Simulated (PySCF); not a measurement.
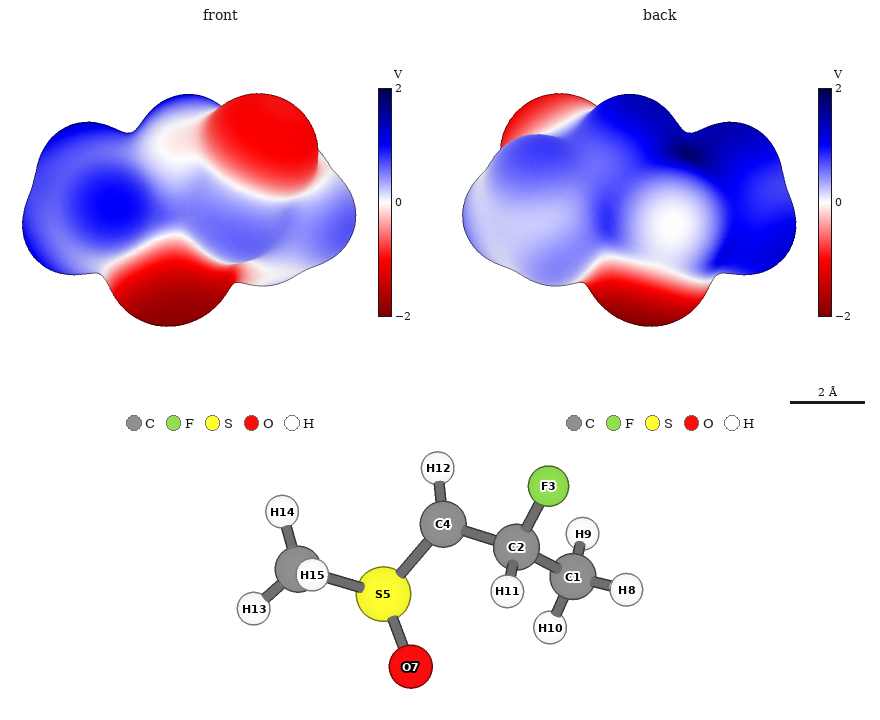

The picture shows: C4H8FOS (doublet). The electrostatic potential painted on the density surface at 0.002 e/bohr³, seen from the front and from behind; the colour scale runs from red (negative) to blue (positive). The bare structure is drawn below in the same view.

Geometry: GFN2-xTB.

The calculation used UKS B3LYP, pcH-1 on C F H O S, non-relativistic, mean-field spin-orbit, GIAO in PySCF 2.14.0, density-fitted response routines.

```xyz
15

C    -1.7905   -0.5660   -1.2922
C    -1.0063   -0.8740   -0.0106
F    -1.1708   -2.2134    0.2987
C     0.4345   -0.5687   -0.1259
S     0.9309    1.1004   -0.2247
C     2.1145    1.0744    1.2200
O    -0.2127    1.9098    0.1984
H    -2.8284   -0.8597   -1.1579
H    -1.3676   -1.1177   -2.1281
H    -1.7376    0.5004   -1.4889
H    -1.4450   -0.3043    0.8216
H     1.0903   -1.3012   -0.5634
H     2.5301    2.0717    1.3143
H     2.8905    0.3512    1.0033
H     1.5636    0.8052    2.1133
```

Question: Where is the surface potential most negative and most positive?

Answer: The most negative region (about −1.9 V) lies over O7, the most positive (about +1.6 V) over C4, S5 and H14. O7 is a likely acceptor of a hydrogen bond.

Timing: the PySCF run behind this (15 atoms in its input) needed 2.7 min (wall time) on one thread of Intel Xeon at 2.5 GHz, with a peak memory of 0.97 GiB. The host was shared, so the time is rough.
